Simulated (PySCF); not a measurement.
CH12BNSi3

The calculation's input:

```
{"job": {"kind": "nmr", "xc": "PBE0", "basis": "pcSseg-1"}, "charge": 0, "multiplicity": 1}
B      3.206038    -0.149183    -0.000379
Si     1.789036    -1.237358    -0.730635
Si    -0.218424    -0.032387    -0.671843
Si    -2.203297    -1.226520    -0.528646
N     -0.109431     0.931344     0.763560
C     -1.171409     1.795626     1.216377
H      3.792690     0.621273    -0.661798
H      3.432498    -0.128263     1.150269
H      1.911250    -1.643176    -2.143290
H      1.514423    -2.527251    -0.069966
H     -0.292153     0.846406    -1.876527
H     -3.385245    -0.510005    -1.029848
H     -2.127642    -2.464309    -1.308943
H     -2.558263    -1.620150     0.839536
H      0.792466     1.301366     1.024003
H     -1.165267     2.770215     0.713709
H     -1.089894     1.963631     2.292359
H     -2.126137     1.315059     1.010407
```

Command:

```sh
OMP_NUM_THREADS=1 python probes_run.py task.json out
```

Geometry: GFN2-xTB.

All numbers below come from PySCF 2.14.0, PBE0/pcSseg-1, SCF density, gas phase, non-relativistic.

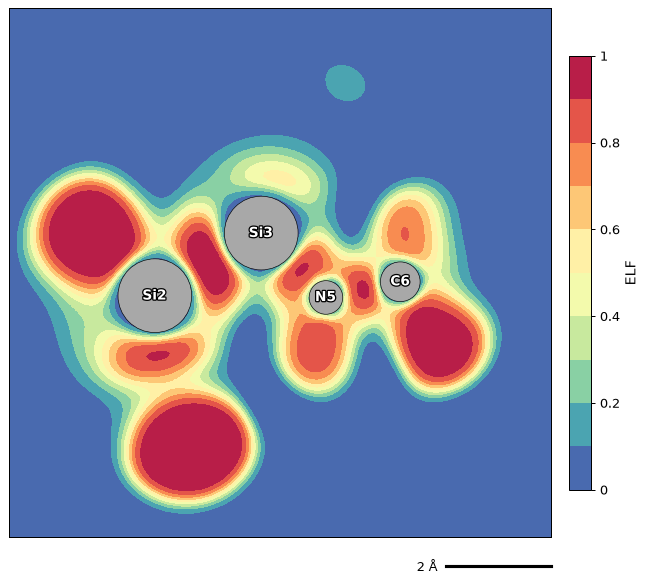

Figure 1. ELF on the plane of atoms Si2, Si3 and N5. Grey discs cover the atomic cores.

Describe what can be read from this map.

Atoms in the plane: Si, N and C.
C–N (1.44 Å): the ELF peaks at about 0.90 between the atoms; localised, covalent bonding.
Si–N (1.73 Å): the ELF peaks at about 0.90 between the atoms: a shared but strongly polarised pair.
Si–Si (2.34 Å): the ELF peaks at about 1 between the atoms, as expected for a shared electron pair.

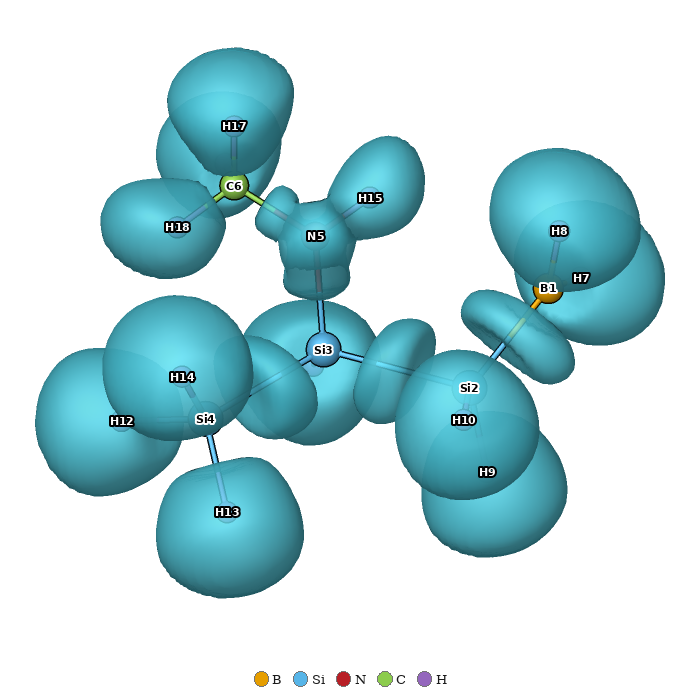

Figure 2. Isosurface of the ELF at 0.75 (cyan), seen at a tilt. Core shells and regions of very low density are left out.

Describe the localisation domains.

At this value the surface marks out one region between bonded B–Si atoms (shared pairs), two regions between bonded Si–Si atoms (shared pairs), eleven regions around hydrogen nuclei and one joined region spread over several atoms (H, N), in which their bonds and any lone pairs are merged.

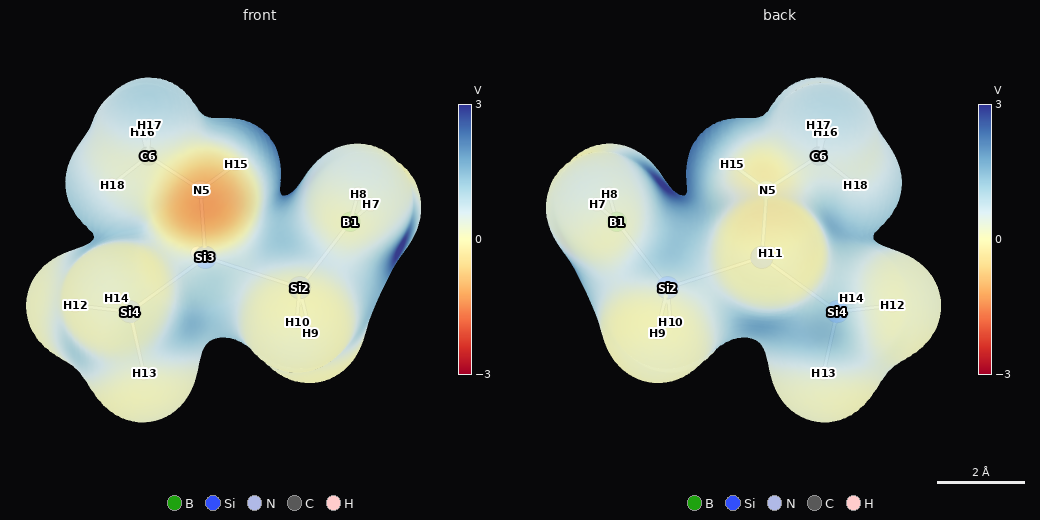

Figure 3. The electrostatic potential painted on the density surface at 0.004 e/bohr³, seen from the front and from behind; the colour scale runs from red (negative) to blue (positive).

Describe the electrostatic potential map.

The most negative region (about −1.2 V) lies over N5, the most positive (about +2.9 V) over B1. N5 is a likely acceptor of a hydrogen bond.

How polar is the molecule by this calculation?

Its dipole moment is 1.57 D.

Time and hardware: the PBE0/pcSseg-1 NMR shielding run behind this (18 atoms in its input) took 35 s on one thread of Arm Neoverse V2, with a peak memory of 0.84 GiB. The host was shared, so the time is rough.
